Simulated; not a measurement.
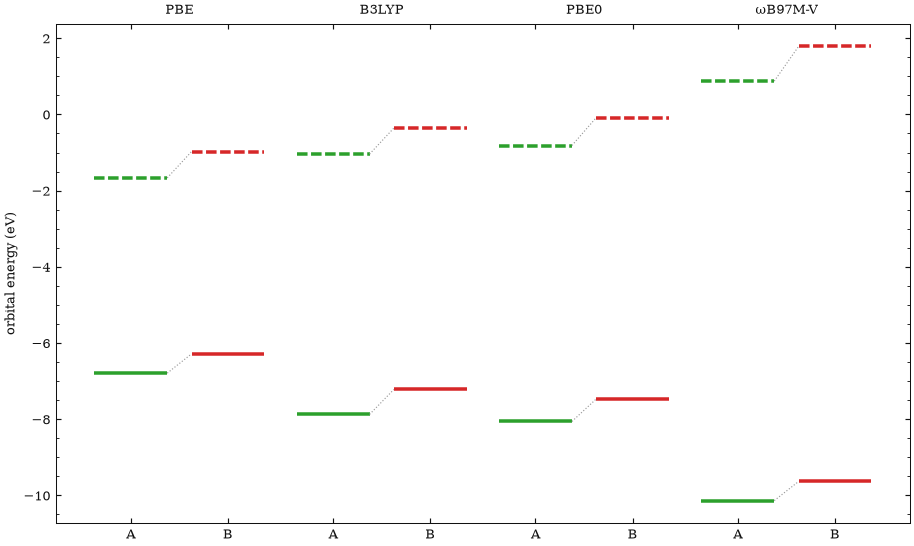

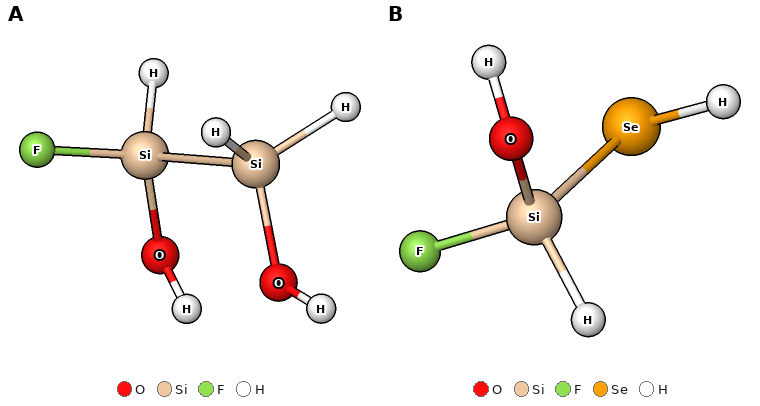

One change: A, Si₂H₅O₂F (SMILES O[SiH2][Si@@H](O)F), becomes B, SiH₃SeOF (SMILES O[Si@@H](F)[SeH]). SiH₃O (bound through Si) on Si is replaced by SeH. HOMO (solid) and LUMO (dashed) computed in def2-TZVPP at PBE0-D4/def2-TZVP geometries, both minima by their frequencies, gas phase. Empty levels above zero depend strongly on the basis.

What does the change do to HOMO and LUMO?

Answer. PBE: the HOMO rises by 0.51 eV, the LUMO rises by 0.69 eV, and the separation goes from 5.12 to 5.31 eV. B3LYP: the HOMO rises by 0.65 eV, the LUMO rises by 0.68 eV, and the separation goes from 6.83 to 6.86 eV. PBE0: the HOMO rises by 0.59 eV, the LUMO rises by 0.73 eV, and the separation goes from 7.24 to 7.38 eV. ωB97M-V: the HOMO rises by 0.50 eV, the LUMO rises by 0.91 eV, and the separation goes from 11.01 to 11.42 eV.

Do the functionals agree on the effect?

Answer. They agree on the direction for both levels; the HOMO shift lies between 0.50 and 0.65 eV and the LUMO shift between 0.68 and 0.91 eV, while the separations themselves differ by up to 6.1 eV between functionals.

Known limits of this run: one conformer of each flexible molecule.
